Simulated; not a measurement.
# Layer-resolved density of states of Sr/Be(0001)

The density of states of Sr/Be(0001), projected onto the atoms of each layer (PBE, 8 × 8 k-points in the plane). Symbols along the top name the layers, the dashed line is the Fermi level. The brightest or darkest 1 % of values share one colour.

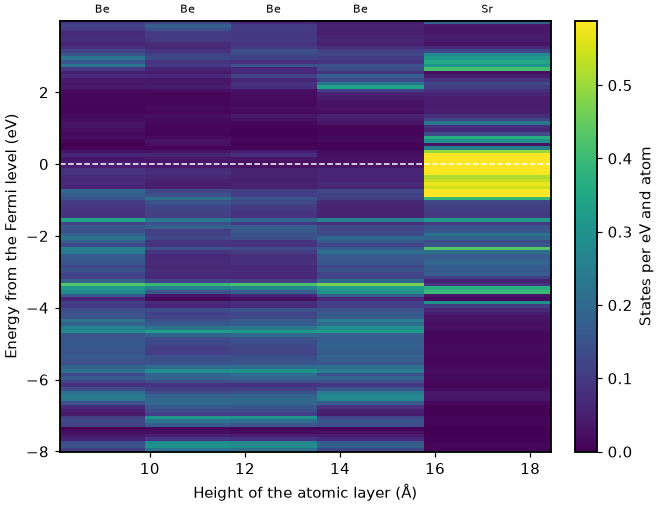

Within 1 eV of the Fermi level the Sr layer at 17.1 Å (one atom a cell, where full layers have four) has the most states, 0.47 per eV and atom, and the Be layers at 12.6 and 14.4 Å the fewest, 0.04. There is one Sr atom to 18.2 Å² of surface. Sr sits on the upper face alone, at bridge sites; whether it would rather sit elsewhere isn't told here. The lower face is bare.

Unless a measurement is named, the values are calculated.

Measured cost: 3.7 min on 4 threads of Arm Neoverse V1, shared host (relaxation of atoms and DOS, PBE, SrBe16, 17 atoms, k-mesh 8×8×1, cutoff 420 eV).
